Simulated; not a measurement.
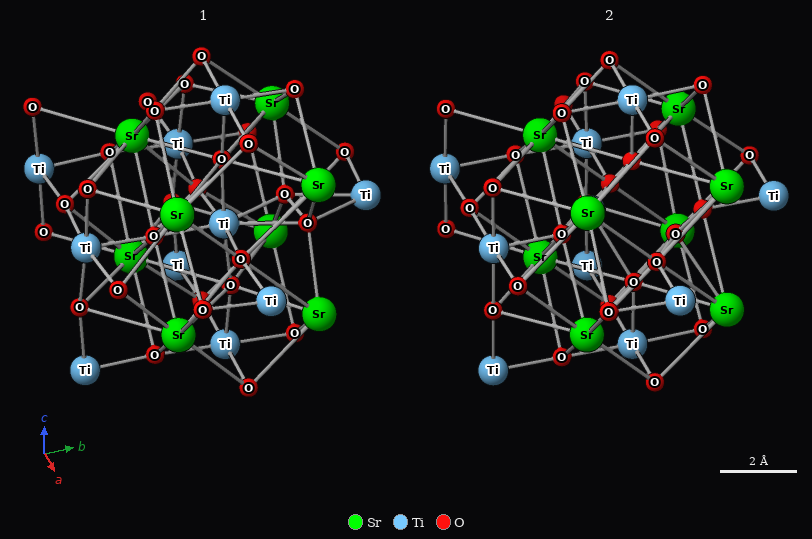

Two geometries of a defect cell of composition Sr8Ti8O25 (cell charge −1), drawn at one scale. One is the start of a relaxation, the other its converged end. Style: ball-and-stick. Shown: the atoms within 5.0 Å of the atom that moves most (axes of the cell of the calculation (origin shifted)), from a free direction.

The calculation used DFT, PBEsol, PAW, plane waves. Settings: plane-wave cutoff 420 eV; k-point mesh 1 × 1 × 1; mesh shifted by (0.25, 0.25, 0.25); collinear spin; atoms relaxed in a fixed cell; force threshold 0.03 eV/Å; at most 80 steps.

Question: Which geometry has the lower energy?

Answer: Structure 1 is the relaxed one. A Ti atom moves most: 1.24 Å roughly along [1 1 0]. Largest moves by element: Ti 1.24 Å, O 1.11 Å, Sr 0.20 Å. The cell doesn't change. Near-neighbour distances that change, for instance: O–O 1.391 → 2.550 Å, O–Ti 3.151 → 2.038 Å, O–Ti 3.013 → 1.923 Å, Sr–Ti 4.475 → 3.473 Å. New near contacts form: O–Ti (2.97 → 2.05 Å), O–Ti (3.01 → 1.92 Å), O–Ti (3.15 → 2.04 Å). Among the angles between lasting bonds that change: O–Ti–O 170.5° → 84.6°, Ti–O–O 140.6° → 66.3°, O–Ti–O 113.8° → 174.7°. After 22 accepted moves (26 points after the start) the energy has fallen by 25.332 eV per cell of the calculation. The largest force component goes from 30 to 0.018 eV/Å. The line search rejected the trial steps at points 10, 15, 18 of the run, counted from 0. 1 step only repeated the SCF at the same geometry. The forces were under the threshold at step 19 (counted from 0), but the run went on from there. Cost: 64 s on 1 × NVIDIA H100 80GB HBM3 with 2 threads of AMD EPYC 7R13 Processor, peak memory 1.4 GiB.

Limits of the set-up: the periodic images lie only 7.8 Å apart, so the values are limited by the cell's size; the cell is charged, on a uniform background, and energies carry no finite-size correction.
